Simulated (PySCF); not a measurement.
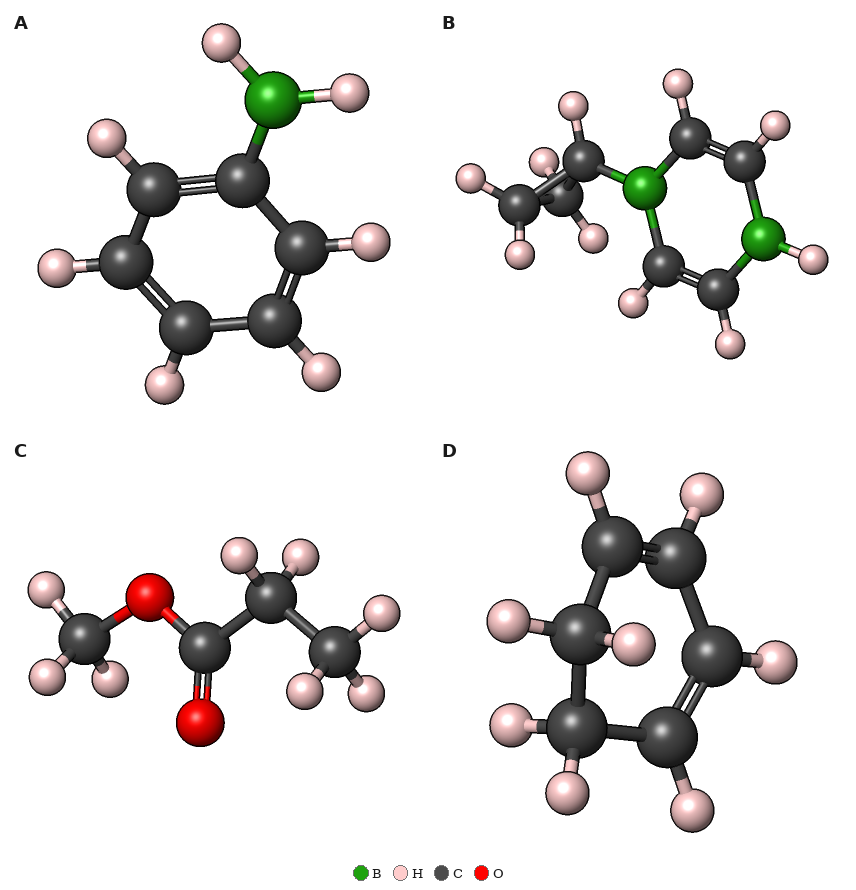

(Drawn from a calculation with PySCF.)

Which panel belongs to which SMILES?
(1) CCC(=O)OC
(2) Bc1ccccc1
(3) B1C=CB(C2CC2)C=C1
(4) C1=CCCC=C1

Answer. A is (2), B is (3), C is (1), D is (4).

Timing: 4 timed runs behind this (inputs of 14 to 19 atoms) took 45 s to 2.5 min of wall time each, on 1 to 2 threads of various AMD EPYC and Intel Xeon processors. The hosts were shared, so the times are rough.
